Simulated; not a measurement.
## Dielectric response of BN (10-10) films

Wanted: ε of wurtzite BN (10-10) by finite fields on slabs, and the band edges against the vacuum where run.

Calculated with an electronic-structure code; plane-wave DFT, PBEsol, built-in PAW (set soft_1); PAW set soft_1, in the first sound run; inputs show where later runs differ.

## Step 1: Set-up

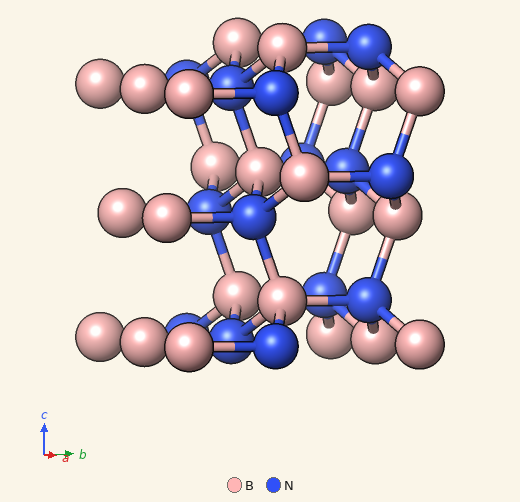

The cell as given, from the side, with the c axis up (boron pink, nitrogen blue). 2×1×1 cells are drawn. Some periodic images of atoms are drawn too.

The cell holds 12 atoms: 6 B and 6 N. Cell: a = 2.550 Å, b = 4.220 Å, c = 23.153 Å, α = 90.0°, β = 90.0°, γ = 90.0°. It derives from BN (wurtzite BN). Vacuum lies along c.

As a file:

```xyz
12
Lattice="2.5500 0.0000 0.0000 0.0000 4.2200 0.0000 0.0000 0.0000 23.1529" Properties=species:S:1:pos:R:3
B     0.0000    0.0000    9.0000
N     0.0000    1.5825    9.0000
B     1.2750    2.1100    9.7361
N     1.2750    3.6925    9.7361
B     1.2750    0.0000   11.2084
N     1.2750    1.5825   11.2084
B     0.0000    2.1100   11.9445
N     0.0000    3.6925   11.9445
B     0.0000    0.0000   13.4167
N     0.0000    1.5825   13.4167
B     1.2750    2.1100   14.1529
N     1.2750    3.6925   14.1529
```

## Step 2: Relaxing the film, 12 atoms, units 3

The structure is relaxed first, because levels and dipoles at a surface follow the positions of the outer atoms.

File input.yaml:

```yaml
crystal:
  lattice:
    - [2.55, 0.0, 0.0]
    - [0.0, 4.22, 0.0]
    - [0.0, 0.0, 23.1528511525]
  atoms:
    - { symbol: B, position: [0.0, 0.0, 0.3887210236] }
    - { symbol: "N", position: [0.0, 0.375, 0.3887210236] }
    - { symbol: B, position: [0.5, 0.5, 0.4205150169] }
    - { symbol: "N", position: [0.5, 0.875, 0.4205150169] }
    - { symbol: B, position: [0.5, 0.0, 0.4841030034] }
    - { symbol: "N", position: [0.5, 0.375, 0.4841030034] }
    - { symbol: B, position: [0.0, 0.5, 0.5158969966] }
    - { symbol: "N", position: [0.0, 0.875, 0.5158969966] }
    - { symbol: B, position: [0.0, 0.0, 0.5794849831] }
    - { symbol: "N", position: [0.0, 0.375, 0.5794849831] }
    - { symbol: B, position: [0.5, 0.5, 0.6112789764] }
    - { symbol: "N", position: [0.5, 0.875, 0.6112789764] }
kpoints:
  mp_grid: { grid: [10, 6, 1] }
hamiltonian:
  xc: pbesol
  pseudopotentials: { kind: paw, paw: { folder: soft_1 }, xc_functional: pbe }
scf:
  occupations: { method: fixed }
  convergence: { dr2_threshold: 1.0e-09 }
efield:
  axis: 3
  dipole_correction: true
  ramp_position: 0.97
  ramp_width: 0.06
relax:
  f_tol: 0.003
  max_steps: 100
output:
  write_potential: true
  write_density: true
  volumetric_format: npy
```

On the command line:

```sh
dft run input.yaml --threads 4 --pin off --max-ram 8192MiB --backend cpu --events-out ev --progress --plain --runs-dir out
```

Numbers of over 12 decimals in the logs are rounded to 6 here.

Log:

```text
Engine: dft, aarch64-unknown-linux-gnu
Pseudopotentials: kind: paw
Pseudopotential: B, paw, valence charge 3, recommended cutoff 420 eV (normal), soft_1/B.paw
Pseudopotential: N, paw, valence charge 5, recommended cutoff 420 eV (normal), soft_1/N.paw
Functional definition: PBEsol
  exchange = pbesol_x
  correlation = pbesol_c
Crystal: 12 atoms, lattice volume = 249.148 Å³
Basis set: ecut = 420 eV, 4867 PW (Γ), exchange–correlation on 36×60×320 points (8 copies of the dense FFT grid, shifted against one another)
Bands: 36, of which v1, the nominal top of the filled ones, is band 24 counted from 1 (23 counted from 0)
Symmetry: 2 space group operations
k-points: 24 of 60 (time reversal used)
Non-local potential: B, projectors of the file, l = 0: 2, l = 1: 2, l = 2: 1
Non-local potential: N, projectors of the file, l = 0: 2, l = 1: 2, l = 2: 1
PAW form: soft (Blöchl's): semilocal exchange-correlation on the pseudo side does not see the compensation charge
PAW frozen core: B, regenerated for the run's functional, and the local potential with it (the file was generated under x = pbe(κ = 0.804, μ = 0.219515), c = pbe(β = 0.066725))
PAW frozen core: N, regenerated for the run's functional, and the local potential with it (the file was generated under x = pbe(κ = 0.804, μ = 0.219515), c = pbe(β = 0.066725))
PAW one-centre angular grid: B, 110 points (default); XC on 64 Gauss nodes
PAW one-centre angular grid: N, 110 points (default); XC on 64 Gauss nodes
Initial density: superposition of atomic densities (neutral atoms: chi_scale 0, normalization atom)
Initial wavefunctions: pseudopotential atomic-orbital guess
Functional: x = pbesol(κ = 0.804, μ = 0.123457), c = pbesol(β = 0.046)
SCF iter   1: F=—  HF=-3204.631368 eV  |F-HF|=—  |Δ(HF+E_count)|=         —  Δρ=9.39e-2  dr2=2.44e1  ethr=3.10e-3  p=0.000 e·Å  D=2.92e-15 V/Å  ΔV_dip=-0.00 eV  dr2_dipole=1.44e-7  V_vac-E_F(+/−)=10.82/10.82 eV  ⟨swp⟩=5.1  Hψ=4034  notcnv=0  defer=240
efield: sawtooth ramp at fractional position 0.9700 (set: `efield.ramp_position`, or a place that a band, a saddle search or an elastic batch's reference lends), width 0.0600; the density the first Hamiltonian is built on has a dipole p = 0.000 e·Å; the dipole correction subtracts the counter field D = 2.92e-15 V/Å, which shifts the + side's vacuum level by -0.00 eV against the − side's; the planar-averaged density in the ramp window peaks in size at 1.9e-7 e/Å³
preconditioner: auto → Resta (q_TF=auto, 2.073 Å⁻¹)  ε∞=1.9  [insulator: Δε(μ)=4.751 eV  Ē_g=16.841 eV  n_scr=36 (ndim 8)  ℏωp=16.3 eV  f_vac=0.623  ε∞_Penn≈1.9  vacuum switching on, ρ_ref=2.1e-2 e/Å³]
SCF iter   2: F=—  HF=-3197.978732 eV  |F-HF|=—  |Δ(HF+E_count)|=    6.65e0  Δρ=4.39e-2  dr2=3.37e0  ethr=3.10e-3  p=0.000 e·Å  D=1.22e-4 V/Å  ΔV_dip=-0.00 eV  dr2_dipole=5.24e-7  V_vac-E_F(+/−)=6.11/6.12 eV  ⟨swp⟩=3.9  Hψ=2295  notcnv=0  defer=240  κ⁻¹=1.0e0(r=1)
SCF iter   3: F=—  HF=-3197.340316 eV  |F-HF|=—  |Δ(HF+E_count)|=   6.38e-1  Δρ=1.89e-2  dr2=7.28e-1  ethr=3.10e-3  p=-0.000 e·Å  D=-6.55e-5 V/Å  ΔV_dip=0.00 eV  dr2_dipole=7.79e-8  V_vac-E_F(+/−)=6.65/6.65 eV  ⟨swp⟩=2.1  Hψ=1412  notcnv=0  defer=240
density mixer auto → msr1: gapped (density of states about μ 0.13 of a free-electron gas's, 36 screened modes)
SCF iter   4: F=—  HF=-3197.189726 eV  |F-HF|=—  |Δ(HF+E_count)|=   1.51e-1  Δρ=7.33e-3  dr2=1.18e-1  ethr=1.52e-3  p=0.000 e·Å  D=3.17e-5 V/Å  ΔV_dip=-0.00 eV  dr2_dipole=3.66e-8  V_vac-E_F(+/−)=5.77/5.77 eV  ⟨swp⟩=2.5  Hψ=1375  notcnv=0  defer=240
SCF iter   5: F=—  HF=-3197.169415 eV  |F-HF|=—  |Δ(HF+E_count)|=   2.03e-2  Δρ=1.38e-3  dr2=3.45e-3  ethr=2.45e-4  p=-0.000 e·Å  D=-2.91e-6 V/Å  ΔV_dip=0.00 eV  dr2_dipole=9.16e-11  V_vac-E_F(+/−)=5.77/5.77 eV  ⟨swp⟩=2.5  Hψ=1485  notcnv=0  defer=240
SCF iter   6: F=—  HF=-3197.169758 eV  |F-HF|=—  |Δ(HF+E_count)|=   3.43e-4  Δρ=5.48e-4  dr2=6.92e-4  ethr=7.20e-6  p=-0.000 e·Å  D=-5.87e-6 V/Å  ΔV_dip=0.00 eV  dr2_dipole=2.57e-10  V_vac-E_F(+/−)=5.83/5.83 eV  ⟨swp⟩=2.6  Hψ=1497  notcnv=0  defer=240
SCF iter   7: F=—  HF=-3197.169913 eV  |F-HF|=—  |Δ(HF+E_count)|=   1.55e-4  Δρ=1.69e-4  dr2=5.84e-5  ethr=1.44e-6  p=-0.000 e·Å  D=-8.10e-7 V/Å  ΔV_dip=0.00 eV  dr2_dipole=3.16e-12  V_vac-E_F(+/−)=5.82/5.82 eV  ⟨swp⟩=2.6  Hψ=1234  notcnv=0  defer=240
SCF iter   8: F=—  HF=-3197.169939 eV  |F-HF|=—  |Δ(HF+E_count)|=   2.69e-5  Δρ=3.39e-5  dr2=1.86e-6  ethr=1.22e-7  p=-0.000 e·Å  D=-2.83e-6 V/Å  ΔV_dip=0.00 eV  dr2_dipole=1.62e-10  V_vac-E_F(+/−)=5.82/5.82 eV  ⟨swp⟩=2.2  Hψ=1353  notcnv=0  defer=240
SCF iter   9: F=—  HF=-3197.169921 eV  |F-HF|=—  |Δ(HF+E_count)|=   1.87e-5  Δρ=1.31e-5  dr2=3.69e-7  ethr=3.88e-9  p=0.000 e·Å  D=2.90e-6 V/Å  ΔV_dip=-0.00 eV  dr2_dipole=2.09e-10  V_vac-E_F(+/−)=5.81/5.81 eV  ⟨swp⟩=2.5  Hψ=1659  notcnv=0  defer=240
SCF iter  10: F=—  HF=-3197.169921 eV  |F-HF|=—  |Δ(HF+E_count)|=   2.17e-8  Δρ=4.20e-6  dr2=3.27e-8  ethr=7.68e-10  p=-0.000 e·Å  D=-2.28e-6 V/Å  ΔV_dip=0.00 eV  dr2_dipole=1.13e-10  V_vac-E_F(+/−)=5.81/5.81 eV  ⟨swp⟩=2.2  Hψ=1367  notcnv=0  defer=240
SCF iter  11: F=—  HF=-3197.169921 eV  |F-HF|=—  |Δ(HF+E_count)|=   1.24e-8  Δρ=8.44e-7  dr2=1.93e-9  ethr=6.82e-11  p=0.000 e·Å  D=2.09e-6 V/Å  ΔV_dip=-0.00 eV  dr2_dipole=1.04e-10  V_vac-E_F(+/−)=5.81/5.81 eV  ⟨swp⟩=2.2  Hψ=1354  notcnv=0  defer=240
SCF iter  12: F=-3197.169921 eV  HF=-3197.169921 eV  |F-HF|=5.10e-10  |Δ(HF+E_count)|=  7.89e-10  Δρ=3.97e-7  dr2=6.42e-10  ethr=2.08e-12  p=-0.000 e·Å  D=-2.27e-6 V/Å  ΔV_dip=0.00 eV  dr2_dipole=1.19e-10  V_vac-E_F(+/−)=5.81/5.81 eV  ⟨swp⟩=9.5  Hψ=5370  notcnv=0
SCF 1 converged in 12 iterations: F = -3197.169921 eV  dr2 = 6.42e-10
  greatest PAW one-centre occupation: 0.788 electrons in one spin orbital (limit 2), on the N atom at site 3 (counted from 0), in its partial waves of l = 0
relax step   1: F+E_penalty+E_count = -3197.16992077 eV  Δ(F+E_penalty+E_count) = +0.000e0 eV  max|allowed force component| = 4.373e0 eV/Å  Δτ_max = 0.0000 Å  (12 SCF iters, accepted)
Initial density: handed on by an earlier stage of this run
Initial wavefunctions: those handed on with the density
iter 1 solved again at ethr=5.15e-4 eV; its pass at ethr=3.10e-3 eV (dr2=2.47e-1 eV) is discarded
SCF iter   1: F=—  HF=-3199.168301 eV  |F-HF|=—  |Δ(HF+E_count)|=         —  Δρ=1.27e-2  dr2=2.49e-1  ethr=5.15e-4  p=-0.000 e·Å  D=-2.27e-6 V/Å  ΔV_dip=0.00 eV  dr2_dipole=1.13e-10  V_vac-E_F(+/−)=6.34/6.34 eV  ⟨swp⟩=1.0  Hψ=4139  notcnv=0  defer=240
[...]
relax step   4: F+E_penalty+E_count = -3199.88062020 eV  Δ(F+E_penalty+E_count) = -1.495e-1 eV  max|allowed force component| = 2.932e-1 eV/Å  Δτ_max = 0.1011 Å  (10 SCF iters, accepted)
[...]
relax step   5: F+E_penalty+E_count = -3199.89505568 eV  Δ(F+E_penalty+E_count) = -1.444e-2 eV  max|allowed force component| = 1.567e-1 eV/Å  Δτ_max = 0.0412 Å  (9 SCF iters, accepted)
[...]
relax step   6: F+E_penalty+E_count = -3199.89749085 eV  Δ(F+E_penalty+E_count) = -2.435e-3 eV  max|allowed force component| = 3.547e-2 eV/Å  Δτ_max = 0.0097 Å  (8 SCF iters, accepted)
[...]
relax step   7: F+E_penalty+E_count = -3199.89761550 eV  Δ(F+E_penalty+E_count) = -1.246e-4 eV  max|allowed force component| = 3.006e-3 eV/Å  Δτ_max = 0.0019 Å  (7 SCF iters, accepted)
SCF iter   1: F=—  HF=-3199.897639 eV  |F-HF|=—  |Δ(HF+E_count)|=         —  Δρ=3.26e-5  dr2=1.66e-6  ethr=1.55e-7  p=0.000 e·Å  D=2.94e-7 V/Å  ΔV_dip=-0.00 eV  dr2_dipole=5.84e-12  V_vac-E_F(+/−)=6.18/6.18 eV  ⟨swp⟩=2.4  Hψ=1844  notcnv=0  defer=208
efield: sawtooth ramp at fractional position 0.9700 (set: `efield.ramp_position`, or a place that a band, a saddle search or an elastic batch's reference lends), width 0.0600; the density the first Hamiltonian is built on has a dipole p = 0.000 e·Å; the dipole correction subtracts the counter field D = 2.94e-7 V/Å, which shifts the + side's vacuum level by -0.00 eV against the − side's; the planar-averaged density in the ramp window peaks in size at 3.3e-6 e/Å³
preconditioner: auto → Resta (q_TF=auto, 2.073 Å⁻¹)  ε∞=2.1  [insulator: Δε(μ)=3.585 eV  Ē_g=15.699 eV  n_scr=36 (ndim 8)  ℏωp=16.3 eV  f_vac=0.651  ε∞_Penn≈2.1  vacuum switching on, ρ_ref=1.8e-2 e/Å³]
SCF iter   2: F=—  HF=-3199.897618 eV  |F-HF|=—  |Δ(HF+E_count)|=   2.18e-5  Δρ=1.51e-5  dr2=2.64e-7  ethr=3.46e-9  p=-0.000 e·Å  D=-4.13e-7 V/Å  ΔV_dip=0.00 eV  dr2_dipole=8.12e-13  V_vac-E_F(+/−)=6.18/6.18 eV  ⟨swp⟩=2.0  Hψ=1483  notcnv=0  defer=210  κ⁻¹=1.0e0(r=1)
density mixer auto → broyden: gapped, where msr1 would fit the directions that read negative (density of states about μ 0.00 of a free-electron gas's, 36 screened modes)
SCF iter   3: F=—  HF=-3199.897618 eV  |F-HF|=—  |Δ(HF+E_count)|=   4.56e-8  Δρ=5.02e-6  dr2=2.56e-8  ethr=5.50e-10  p=-0.000 e·Å  D=-6.23e-8 V/Å  ΔV_dip=0.00 eV  dr2_dipole=4.52e-13  V_vac-E_F(+/−)=6.18/6.18 eV  ⟨swp⟩=2.2  Hψ=1242  notcnv=0  defer=210  κ⁻¹=1.1e-1(r=2)
SCF iter   4: F=—  HF=-3199.897618 eV  |F-HF|=—  |Δ(HF+E_count)|=   2.11e-9  Δρ=1.36e-6  dr2=2.08e-9  ethr=5.33e-11  p=-0.000 e·Å  D=-2.87e-7 V/Å  ΔV_dip=0.00 eV  dr2_dipole=1.65e-13  V_vac-E_F(+/−)=6.18/6.18 eV  ⟨swp⟩=2.2  Hψ=1241  notcnv=0  defer=210  κ⁻¹=1.2e-2(r=3)
SCF iter   5: F=-3199.897618 eV  HF=-3199.897618 eV  |F-HF|=2.02e-10  |Δ(HF+E_count)|=  1.50e-10  Δρ=4.44e-7  dr2=2.45e-10  ethr=2.08e-12  p=-0.000 e·Å  D=-1.79e-7 V/Å  ΔV_dip=0.00 eV  dr2_dipole=2.14e-14  V_vac-E_F(+/−)=6.18/6.18 eV  ⟨swp⟩=9.0  Hψ=5091  notcnv=0
SCF 8 converged in 5 iterations: F = -3199.897618 eV  dr2 = 2.45e-10
relax step   8: F+E_penalty+E_count = -3199.89761754 eV  Δ(F+E_penalty+E_count) = -2.041e-6 eV  max|allowed force component| = 8.744e-4 eV/Å  Δτ_max = 0.0003 Å  (5 SCF iters, accepted)
NSCF: frozen V_eff on 24 k-points
the band table was solved once a step of the walk had ended and its energy, with any forces and stress, was formed, with the checks that follow a solve (7373 applications of the Hamiltonian). They found nothing against the state; the energy, forces and stress were not computed again (output.eigenvalues in the input reference)
WARN: The output density's exchange-correlation potential varies sharply where the density is thin. Do not read a vacuum level from v_tot or v_xc, or from such a field of the output density. On a cell that repeats whose density bears no net charge and no dipole along the vacuum's axis use v_es (v_loc + v_h of the components); under efield.dipole_correction with no amplitude use v_es + v_field, which holds any externa [...]
SCF converged after 5 iterations
Stability not checked: this state was not tested for a lower state beside it, because the mixer in use, unlike msr1, does not test its closes by its own steps (another_mixer; see scf.mixing.algorithm and scf.lower_state_search)
Free energy (F): -3199.897618 eV
Harris-Foulkes:  -3199.897618 eV  (|F-HF|=2.02e-10)
Internal energy: -3199.897618 eV  (E = F + TS)
E sigma→0 (E₀):  -3199.897618 eV
Fermi energy:    -1.245569 eV
Dipole field:    D = -0.000000 V/Å  (p = -0.000000 e·Å, saw-weighted, corrected)
Work function:   Φ+ = 6.1830 eV   Φ− = 6.1831 eV
Levels:          The Fermi level and band energies are counted from a zero that moves with the ramp; work functions are not
--- Per-component energies (eV) ---
  E_band       = -432.902576
  E_kinetic    = 1089.525207
  E_local      = -40028.570479  (includes V_loc(G=0)·N_el)
  E_nonlocal   = 256.966681
  E_hartree    = 19536.592027
  E_xc         = -550.661024
  E_vxc        = -682.992708  (∫ρ·V_xc dr)
  E_paw        = -1192.714133  (= ΣΔE_a)
  E_vpaw       = -141.021403  (= ΣTr[D̂ρ^β])
  E_aug_tail   = 0.005356  (compensation charges beyond the density's cutoff)
  E_efield     = 0.000000  (sawtooth field / dipole correction)
  E_vefield    = 0.000000  (∫n·V_field dr)
  E_ewald      = 17688.701889
  E_core_change = 0.256858  (= ΣΔE_core)
  E_smearing   = -0.000000  (= −TS)
  E_closure    = 0.000000  (closes the sum)
  Σ components = -3199.897618   (vs F -3199.897618, Δ=0.00e0)
--- Forces (eV/Å), atoms counted from 1 ---
  atom   1  B     -0.00000000    -0.00014063     0.00048701
  atom   2  N     -0.00000000    -0.00076160    -0.00087443
  atom   3  B     -0.00000000     0.00073601     0.00024531
  atom   4  N      0.00000000    -0.00011546     0.00005332
  atom   5  B     -0.00000000    -0.00025651    -0.00032302
  atom   6  N     -0.00000000     0.00053909    -0.00013080
  atom   7  B     -0.00000000    -0.00025675     0.00032914
  atom   8  N     -0.00000000     0.00053948     0.00012391
  atom   9  B     -0.00000000     0.00073691    -0.00023986
  atom  10  N      0.00000000    -0.00011437    -0.00005781
  atom  11  B     -0.00000000    -0.00014141    -0.00048548
  atom  12  N     -0.00000000    -0.00076111     0.00087290
  max |Σ_I F_I| component: 3.66e-6 eV/Å
--- Band table (eV; the first three rows and the last of 24) ---
  k-point 0: bands = [... 20 lower, -2.4647, -2.4581, -1.9291, -1.2456, 3.6502, 4.1479, 4.7726, 4.8160, ... 8 higher]
  k-point 1: bands = [... 20 lower, -2.8773, -2.5131, -2.1599, -1.3960, 3.5897, 4.1179, 4.8422, 4.9000, ... 8 higher]
  k-point 2: bands = [... 20 lower, -3.3902, -2.7193, -2.3092, -1.6349, 3.4801, 3.8698, 5.0873, 5.2857, ... 8 higher]
  k-point 23: bands = [... 20 lower, -4.5107, -4.5107, -2.3615, -2.3615, 2.3388, 2.3388, 6.0333, 6.0333, ... 8 higher]
--- Relaxed structure (8 steps of the walk, 8 accepted, 0 SCFs on fresh bases) ---
  F+E_penalty+E_count = -3199.89761754 eV   max|allowed force component| = 8.744e-4 eV/Å
  atoms:
    - { symbol: B, position: [1.0291708657513885e-17, 0.028693, 0.398931] }
    - { symbol: N, position: [3.3295818623914445e-18, 0.356882, 0.392024] }
    - { symbol: B, position: [0.500000, 0.495282, 0.415506] }
    - { symbol: N, position: [0.500000, 0.867079, 0.415926] }
    - { symbol: B, position: [0.500000, 0.00378288, 0.485945] }
    - { symbol: N, position: [0.500000, 0.373282, 0.485636] }
    - { symbol: B, position: [-1.8570280539095887e-18, 0.503783, 0.514055] }
    - { symbol: N, position: [-1.5454650149564549e-18, 0.873282, 0.514364] }
    - { symbol: B, position: [5.04899918122472e-18, -0.00471812, 0.584494] }
    - { symbol: N, position: [4.626121886719079e-18, 0.367079, 0.584074] }
    - { symbol: B, position: [0.500000, 0.528692, 0.601069] }
    - { symbol: N, position: [0.500000, 0.856882, 0.607976] }
```

Wall time 38 s (4 threads of Arm Neoverse V1, shared host); peak memory 0.61 GiB.

Step by step:

```tsv
step	energy less that of the first step (eV)	largest force component (eV/Å)
1	0.0000	4.3726
2	-1.9737	2.6608
3	-2.5612	1.1618
4	-2.7107	0.2932
5	-2.7251	0.1567
6	-2.7276	0.0355
7	-2.7277	0.0030
8	-2.7277	0.0009
```

The run keeps the 2 symmetry operations that it works with, so distortions that break them were not tested.

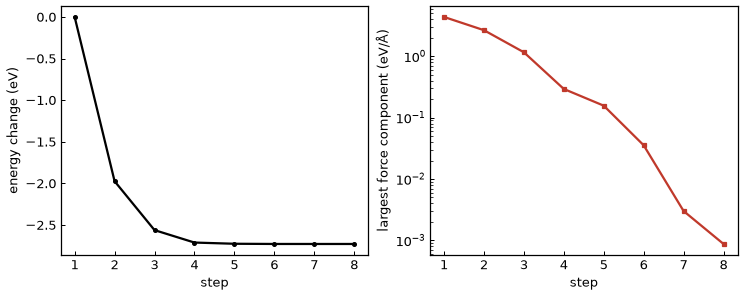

Energy and largest force along the relaxation.

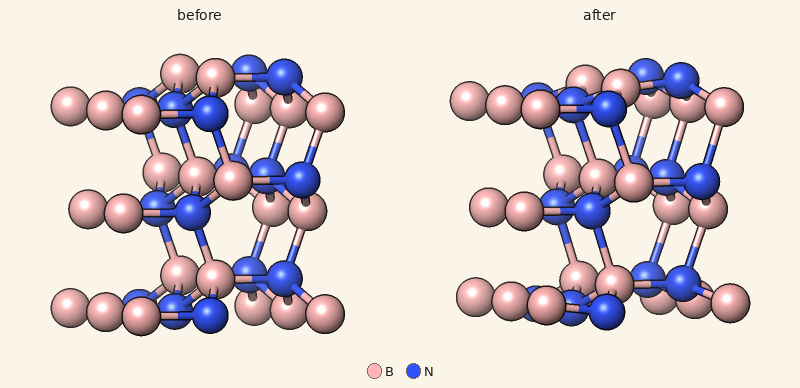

The structure before and after the relaxation, drawn at the same scale.

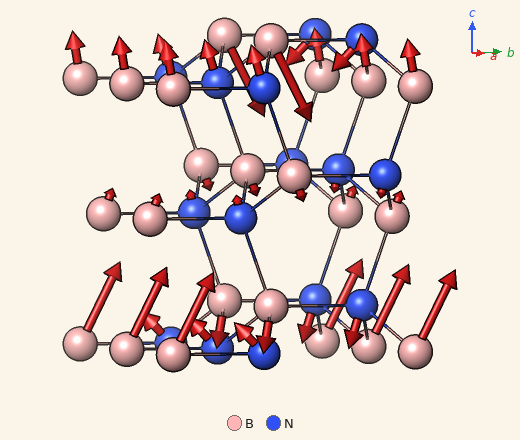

Displacements in the relaxation, exaggerated; the longest in the cell stands for 0.27 Å. 2×1×1 cells are drawn. Some periodic images of atoms are drawn too.

The atoms that moved most (Å):

```tsv
atom	dx	dy	dz	length
B1	0.000	0.121	0.236	0.266
B11	0.000	0.121	-0.236	0.266
B3	0.000	-0.020	-0.116	0.118
B9	0.000	-0.020	0.116	0.118
N10	0.000	-0.033	0.106	0.111
N4	0.000	-0.033	-0.106	0.111
N12	0.000	-0.076	-0.076	0.108
N2	0.000	-0.076	0.076	0.108
```

Final coordinates:

```xyz
12
Lattice="2.5500 0.0000 0.0000 0.0000 4.2200 0.0000 0.0000 0.0000 23.1529" Properties=species:S:1:pos:R:3
B     0.0000    0.1211    9.2364
N     0.0000    1.5060    9.0765
B     1.2750    2.0901    9.6202
N     1.2750    3.6591    9.6299
B     1.2750    0.0160   11.2510
N     1.2750    1.5753   11.2439
B     0.0000    2.1260   11.9018
N     0.0000    3.6853   11.9090
B     0.0000   -0.0199   13.5327
N     0.0000    1.5491   13.5230
B     1.2750    2.2311   13.9165
N     1.2750    3.6160   14.0764
```

Numbers from this step:

| Quantity | Value |
| --- | --- |
| gap on the k-mesh | 3.584 eV |
| dipole along the normal | -3.82e-9 e·Å |
| ionisation energy, upper face | 6.183 eV |
| electron affinity, upper face | 2.599 eV |

Running mean over 2.208 Å of the planar mean; the ramp of the sawtooth is left out. Electron's electrostatic potential energy less the highest filled level against z:

```tsv
z (Å)	electron's electrostatic potential energy less the highest filled level (eV)
4	6.18
5	6.18
6	6.17
7	5.99
8	2.08
9	-6.71
10	-8.73
11	-8.16
12	-8.19
13	-8.78
14	-7.27
15	0.602
16	5.86
17	6.17
18	6.18
19	6.18
20	6.18
```

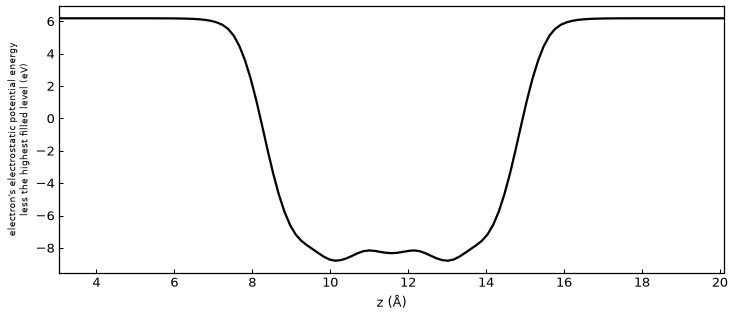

Electron's electrostatic potential energy less the highest filled level, plotted against z.

The relaxation took 8 steps and lowered the energy by 2.7 eV; the largest force on the free atoms ends at 8.7e-4 eV/Å.

The gap is 3.58 eV, with the valence edge 6.18 eV and the conduction edge 2.60 eV under the upper vacuum level.

(Part 1 of 5 ends here.)

[Logs are printed without paths, hosts, clocks, repeated set-up lines and the standing remarks that a program may print on its own settings, such as how far it seeks lower states.]

[Hosts, paths, dates, database ids (printed as entryN), source tags and the programs' standing remarks are cut or masked in the printed files.]

[Maps of the electrostatic potential energy from the program leave out the sawtooth potential of an applied field or a dipole correction, so their vacuum need not be flat; planar profiles and work functions include it.]
